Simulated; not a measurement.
C$_{2}$Zr$_{2}$

Input file:

```
crystal:
  periodic: [false, false, false]
  atoms:
    - {symbol: Zr, position_ang: [-0.346341, 1.754241, 0.278131]}
    - {symbol: Zr, position_ang: [-0.758048, -0.307241, -1.091833]}
    - {symbol: C, position_ang: [0.527483, -0.114462, 0.627693]}
    - {symbol: C, position_ang: [0.576896, -1.332539, 0.186008]}
basis:
  gaussian: {orbitals: def2-TZVP, initial_orbitals: start.molden}
hamiltonian: {xc: pbe0, dispersion: d4}
scf: {omitted_lower_state_checks: [starts]}
output: {orbitals: {seedname: orbitals}}
```

Launched as:

```sh
dft run in.yaml --threads 4 --pin off --events-out ev --progress --plain --max-ram 3916MiB
```

Geometry: PBE0-D4/def2-TZVP; core potentials replace the inner electrons of Zr.

The calculation used RKS PBE0-D4/def2-TZVP.

**Predict the electron density and electron localisation function between the atoms.**

C–C (1.30 Å): ρ is about 2.5 e/Å³ halfway; the ELF peaks at about 0.90 between the atoms; a multiple bond.
C–Zr (2.09 Å): ρ is about 0.79 e/Å³ halfway; the ELF peaks at about 0.85 in the valence shell of C, 0.7 Å from its nucleus, and is about 0.30 at the midpoint.
Zr–Zr (2.51 Å): ρ at the midpoint is about 0.56 e/Å³; the ELF is about 0.30 at the midpoint.
C–Zr (2.16 Å): ρ is about 0.65 e/Å³ halfway; the ELF peaks at about 0.65 in the valence shell of C, 0.7 Å from its nucleus, and is about 0.20 at the midpoint.

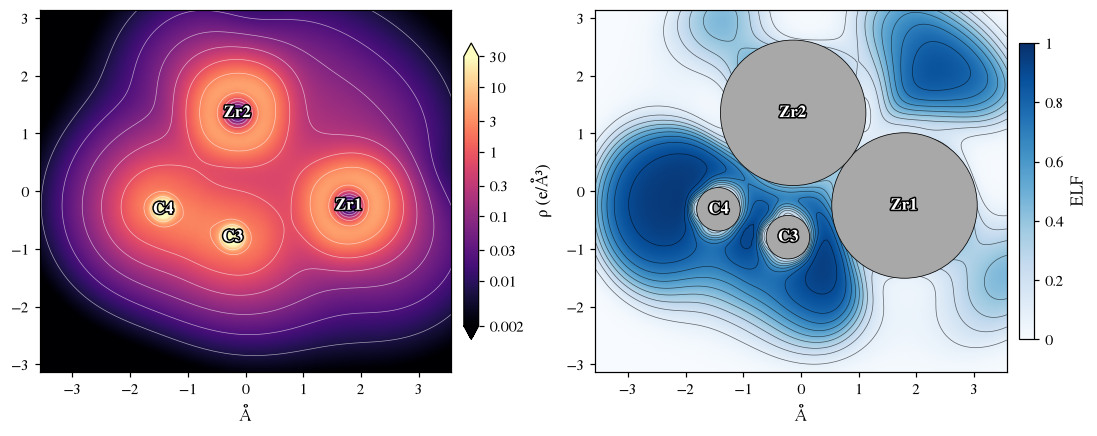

Computed electron density and electron localisation function on the molecular plane, in this order. Grey discs cover the atomic cores in the ELF map. 

Cost: the PBE0-D4/def2-TZVP single point behind this (4 atoms in its input) needed 2 s (wall time) on 4 threads of Arm Neoverse V1. The host was shared, so the time is rough. The program was a development build.
